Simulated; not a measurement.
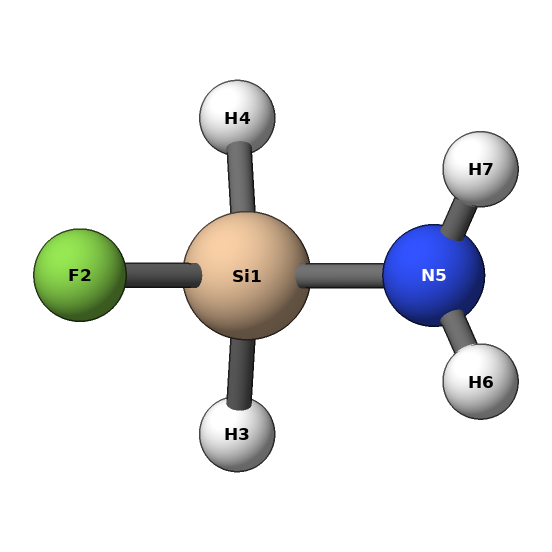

The questions are on Mulliken charges. The computed structure is the end point of a PBE0-D4/def2-TZVP optimisation. Method: RKS PBE0-D4/def2-TZVP.

Which atom carries the highest charge (most positive or least negative)?

Answer. Si1 (0.56 e).

And the lowest?

Answer. N5 (−0.63 e).

Give the Mulliken charges atom by atom.

| atom | value (e) |
| --- | --- |
| Si1 | 0.56 |
| F2 | −0.32 |
| H3 | −0.05 |
| H4 | −0.05 |
| N5 | −0.63 |
| H6 | 0.25 |
| H7 | 0.25 |

Mulliken values depend strongly on the basis set and can even reverse the polarity of a bond.

The PBE0-D4/def2-TZVP vibrational analysis behind this (7 atoms in its input) took 24 s of wall time on 4 threads of Arm Neoverse V1. The host was shared, and the program was a development build.
